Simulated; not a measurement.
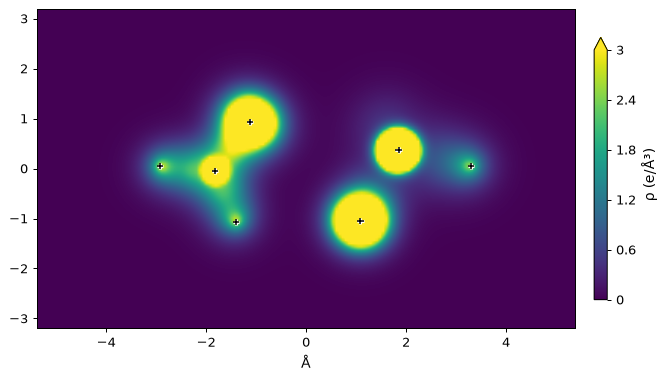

The electron density on a plane through atoms (crosses mark nuclei in the plane).

These are results of RKS PBE0-D4/def2-TZVPPD, not measurements.

Candidates:
A. FH₃Si
B. CH₂O···FH₃Si
C. HBr···Br₂

Which system is this?

Candidate B: CH₂O···FH₃Si on the plane of atoms F6, Si5 and H9, which holds C, O, H, Si and F. Si5···O2 (3.02 Å): the density falls to about 0.07 e/Å³ on the way. C–O (1.20 Å): ρ at the midpoint is about 3.5 e/Å³.

Timing: 3 timed runs behind this (inputs of 4 to 9 atoms) took 0.65 to 3.3 s of wall time each, on 4 threads of Arm Neoverse V1. The hosts were shared, so the times are rough. The program was a development build.
